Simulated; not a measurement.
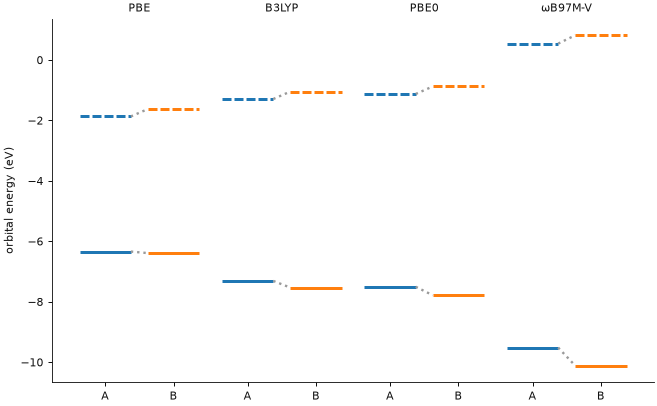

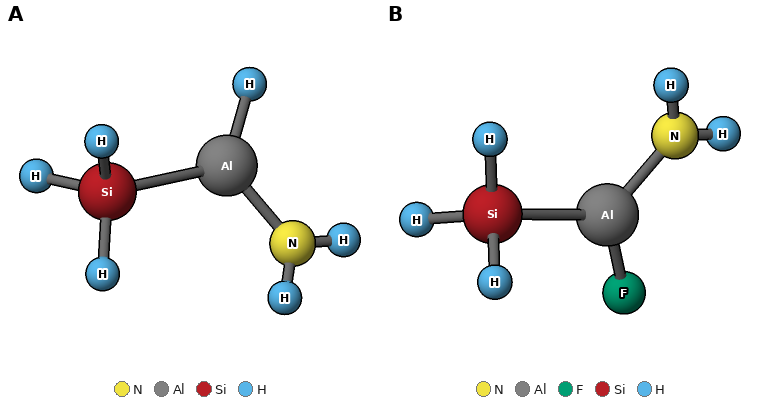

One change: A, AlSiNH₆ (SMILES [NH2][AlH][SiH3]), becomes B, AlSiNH₅F (SMILES [NH2][Al]([F])[SiH3]). H on Al is replaced by F. HOMO (solid) and LUMO (dashed) computed in def2-TZVPP at PBE0-D4/def2-TZVP geometries, both minima by their frequencies, gas phase. Empty levels above zero depend strongly on the basis.

### What does the change do to HOMO and LUMO?

PBE: the HOMO falls by 0.05 eV, the LUMO rises by 0.25 eV, and the separation goes from 4.47 to 4.77 eV. B3LYP: the HOMO falls by 0.22 eV, the LUMO rises by 0.25 eV, and the separation goes from 6.02 to 6.49 eV. PBE0: the HOMO falls by 0.28 eV, the LUMO rises by 0.25 eV, and the separation goes from 6.38 to 6.91 eV. ωB97M-V: the HOMO falls by 0.60 eV, the LUMO rises by 0.28 eV, and the separation goes from 10.06 to 10.93 eV.

### Do the functionals agree on the effect?

They agree on the direction for both levels; the HOMO shift lies between −0.60 and −0.05 eV and the LUMO shift between 0.25 and 0.28 eV, while the separations themselves differ by up to 6.2 eV between functionals.
